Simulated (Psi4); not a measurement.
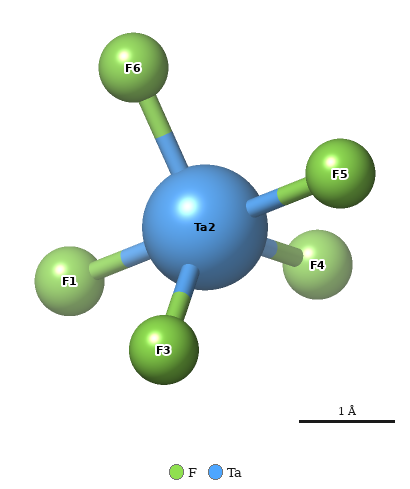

*The structure as given in the input (ball-and-stick view, seen at a tilt; atoms are numbered from 1 in the order of the input). Sticks mark near contacts.*

Bond lengths as drawn: F–Ta 1.85 to 1.88 Å.

## TaF5 (charge +1): energy and gradient calculation

System: TaF5, charge +1, multiplicity 2.
Method: revPBE/def2-SVP, UKS (Psi4 1.11).

The run did not end well. The geometry is that of the parent species in another charge or spin state. The geometry comes from this level: PBE0-D4/def2-TZVP.

**Input file (f5ta_ase.py)**
```python
import numpy as np
from ase.calculators.psi4 import Psi4
from ase import Atoms

a = Atoms(['F', 'Ta', 'F', 'F', 'F', 'F'], positions=[
    [-1.030170, -1.289830, 0.890600],
    [0.000080, -0.000050, 0.000020],
    [1.542230, -0.861760, 0.535750],
    [-0.806180, -0.458120, -1.596180],
    [1.030090, 1.290020, -0.890420],
    [-0.736030, 1.319740, 1.060250],
])
calc = Psi4(atoms=a, method='revpbe', basis='def2-SVP', memory='2200MB', num_threads=1, charge=1, multiplicity=2, label='psi4-calc', reference='uks')
calc.psi4.set_options({'puream': True, 'e_convergence': 1e-09, 'd_convergence': 1e-06, 'scf_type': 'pk', 'dft_radial_points': 99, 'dft_spherical_points': 590, 'maxiter': 150, 'damping_percentage': 30, 'guess': 'sap'})
a.calc = calc

forces = a.get_forces()
print(f'energy: {a.get_potential_energy():.6f} eV')
print('forces / eV A^-1')
print(np.round(forces, 5))
```

Hardware: 1 thread of Intel Xeon @ 2.50GHz (Skylake/Cascade Lake), 12 GiB of memory available, shared host.

Command:
```bash
python f5ta_ase.py
```

**Output**
```
gradient() will perform analytic gradient computation.

   => Loading Basis Set <=

    Name: DEF2-SVP
    Role: ORBITAL
    Keyword: BASIS

    !!!  WARNING: ECP capability is in beta. Please check occupations closely.  !!!

         ---------------------------------------------------------
                                   SCF
                              UKS Reference
                        1 Threads,   2098 MiB Core
         ---------------------------------------------------------

  ==> Geometry <==

    Molecular point group: c1
    Full point group: C1

    Geometry (in Angstrom), charge = 1, multiplicity = 2:

       Center              X                  Y                   Z               Mass
    ------------   -----------------  -----------------  -----------------  -----------------
         F           -1.030218329111    -1.289800654928     0.890586884976    18.998403162730
         TA           0.000031670889    -0.000020654928     0.000006884976   180.947995800000
         F            1.542181670889    -0.861730654928     0.535736884976    18.998403162730
         F           -0.806228329111    -0.458090654928    -1.596193115024    18.998403162730
         F            1.030041670889     1.290049345072    -0.890433115024    18.998403162730
         F           -0.736078329111     1.319769345072     1.060236884976    18.998403162730

  Running in c1 symmetry.

  Rotational constants: A =      0.08679  B =      0.07305  C =      0.07304 [cm^-1]
  Rotational constants: A =   2602.00857  B =   2189.90220  C =   2189.67132 [MHz]
  Nuclear repulsion =  316.003001731711834

  Charge       = 1
  Multiplicity = 2
  Electrons    = 57
  Nalpha       = 29
  Nbeta        = 28

  ==> Algorithm <==

  SCF Algorithm Type is PK.
  DIIS enabled.
  MOM disabled.
  Fractional occupation disabled.
  Guess Type is SAP.
  Energy threshold   = 1.00e-09
  Density threshold  = 1.00e-06
  Integral threshold = 1.00e-12

  ==> Primary Basis <==

  Basis Set: DEF2-SVP
    Blend: DEF2-SVP
    Number of shells: 42
    Number of basis functions: 102
    Number of Cartesian functions: 112
    Spherical Harmonics?: true
    Max angular momentum: 3

  Core potential: DEF2-SVP
    Number of shells: 4
    Number of ECP primitives: 10
    Number of ECP core electrons: 60
    Max angular momentum: 3

  ==> DFT Potential <==

   => LibXC <=

    Version 7.1.2

   => Composite Functional: REVPBE <=

    revPBE GGA Exchange-Correlation Functional

    Deriv               =              1
    GGA                 =           TRUE
    Meta                =          FALSE

    Exchange Hybrid     =          FALSE
    MP2 Hybrid          =          FALSE

   => Exchange Functionals <=

    1.0000   XC_GGA_X_PBE_R

   => Correlation Functionals <=

    1.0000     XC_GGA_C_PBE

   => LibXC Density Thresholds  <==

    XC_GGA_C_PBE:  1.00E-12
    XC_GGA_X_PBE_R:  1.00E-15

   => Molecular Quadrature <=

    Radial Scheme          =       TREUTLER
    Pruning Scheme         =           NONE
    Nuclear Scheme         =       TREUTLER

    Blocking Scheme        =         OCTREE
    BS radius alpha        =              1
    Pruning alpha          =              1
    Radial Points          =             99
    Spherical Points       =            590
    Total Points           =         337219
    Total Blocks           =           2489
    Max Points             =            256
    Max Functions          =             98
    Weights Tolerance      =       1.00E-15

  ==> Integral Setup <==

  Using in-core PK algorithm.
   Calculation information:
      Number of atoms:                   6
      Number of AO shells:              42
      Number of primitives:             79
      Number of atomic orbitals:       112
      Number of basis functions:       102

      Integral cutoff                 1.00e-12
      Number of threads:                 1

  Performing in-core PK
  Using 27599262 doubles for integral storage.
  We computed 326574 shell quartets total.
  Whereas there are 408156 unique shell quartets.

  ==> DiskJK: Disk-Based J/K Matrices <==

    J tasked:                  Yes
    K tasked:                   No
    wK tasked:                  No
    Memory [MiB]:              890
    Schwarz Cutoff:          1E-12

  Cached 100.0% of DFT collocation blocks in 0.667 [GiB].

  Minimum eigenvalue in the overlap matrix is 1.1218621624E-02.
  Reciprocal condition number of the overlap matrix is 2.8902135064E-03.
    Using symmetric orthogonalization.

  ==> Pre-Iterations <==

  ==> SAP guess <==

   => Molecular Quadrature <=

    Radial Scheme          =       TREUTLER
    Pruning Scheme         =           NONE
    Nuclear Scheme         =       TREUTLER

    Blocking Scheme        =         OCTREE
    BS radius alpha        =              1
    Pruning alpha          =              1
    Radial Points          =             99
    Spherical Points       =            590
    Total Points           =         337219
    Total Blocks           =           2489
    Max Points             =            256
    Max Functions          =             98
    Weights Tolerance      =       1.00E-15

   -------------------------------------------------------
    Irrep   Nso     Nmo     Nalpha   Nbeta   Ndocc  Nsocc
   -------------------------------------------------------
     A        102     102      29      28      28       1
   -------------------------------------------------------
    Total     102     102      29      28      28       1
   -------------------------------------------------------

  ==> Iterations <==

                        Total Energy        Delta E     RMS |[F,P]|

   @UKS iter   1:   661.88824654307928    6.61888e+02   2.17433e+00 ADIIS
   @UKS iter   2:  -544.88451005540446   -1.20677e+03   4.54702e-02 ADIIS/DIIS/DAMP=30%
   @UKS iter   3:  -536.00793231048726    8.87658e+00   6.30549e-02 ADIIS/DIIS/DAMP=30%
   @UKS iter   4:  -542.48916222924265   -6.48123e+00   2.88488e-02 ADIIS/DIIS/DAMP=30%
   @UKS iter   5:  -555.70275045244148   -1.32136e+01   1.26271e-02 ADIIS/DIIS/DAMP=30%
   @UKS iter   6:  -553.63084959417870    2.07190e+00   1.79677e-02 ADIIS/DIIS/DAMP=30%
   @UKS iter   7:  -554.74418280195698   -1.11333e+00   8.88684e-03 ADIIS/DIIS/DAMP=30%
   @UKS iter   8:  -555.55310342126961   -8.08921e-01   6.14602e-03 ADIIS/DIIS/DAMP=30%
   @UKS iter   9:  -555.48306038549299    7.00430e-02   5.76274e-03 ADIIS/DIIS/DAMP=30%
   @UKS iter  10:  -555.57491135997623   -9.18510e-02   4.18310e-03 ADIIS/DIIS/DAMP=30%
[... 130 lines of further cycles ...]
   @UKS iter 141:  -555.56431753924369   -5.04393e-03   1.62811e-03 ADIIS/DIIS/DAMP=30%
   @UKS iter 142:  -555.59200552997811   -2.76880e-02   2.13908e-03 ADIIS/DIIS/DAMP=30%
   @UKS iter 143:  -555.56126068256276    3.07448e-02   2.22273e-03 ADIIS/DIIS/DAMP=30%
   @UKS iter 144:  -555.55025678007019    1.10039e-02   3.87478e-03 ADIIS/DIIS/DAMP=30%
   @UKS iter 145:  -555.58404466372804   -3.37879e-02   1.20821e-03 ADIIS/DIIS/DAMP=30%
   @UKS iter 146:  -555.54862616689127    3.54185e-02   3.31459e-03 ADIIS/DIIS/DAMP=30%
   @UKS iter 147:  -555.53935593822712    9.27023e-03   3.27554e-03 ADIIS/DIIS/DAMP=30%
   @UKS iter 148:  -555.53593584846249    3.42009e-03   3.34388e-03 ADIIS/DIIS/DAMP=30%
   @UKS iter 149:  -555.55114339138106   -1.52075e-02   2.86162e-03 ADIIS/DIIS/DAMP=30%
   @UKS iter 150:  -555.52955963090517    2.15838e-02   3.58555e-03 ADIIS/DIIS/DAMP=30%

PsiException: Could not converge SCF iterations in 150 iterations.

  Failed to converge.
```

**Outcome**

| quantity | value |
| --- | --- |
| outcome | not converged |
| wall time | 5.1 min |
| peak memory | 1.2 GiB |

The run did not converge: “psi4.driver.p4util.exceptions.SCFConvergenceError: Could not converge SCF iterations in 150 iterations.” Its last values are not results.
